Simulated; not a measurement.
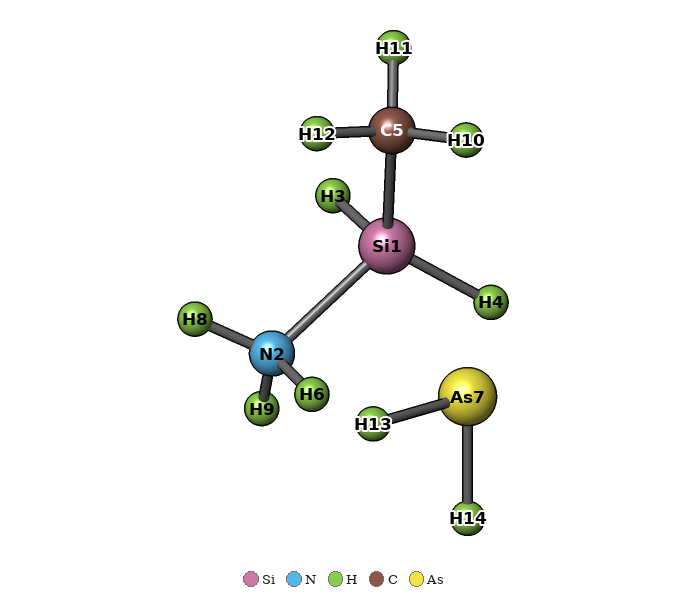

Sticks follow a distance rule. Harmonic vibrations computed with RKS PBE0-D4/def2-TZVP at a stationary point of the same level.

Q: Is this a minimum or a saddle point?

A: A first-order saddle point: one imaginary frequency, 230i cm⁻¹.

Q: How many vibrational modes are there, and where do they lie?

A: 36 modes: 230i, 51, 78, 122, 154, 172, 225, 280, 367, 513, 549, 596, 700, 722, 838, 846, 865, 964, 979, 992, 1168, 1282, 1439, 1443, 1548, 1560, 2129, 2152, 2169, 2285, 2413, 3052, 3132, 3163, 3450, 3552 cm⁻¹.

Run time: the PBE0-D4/def2-TZVP vibrational analysis behind this (14 atoms in its input) took 2.2 min on 8 threads of Arm Neoverse V2. The host was shared, and the program was a development build.
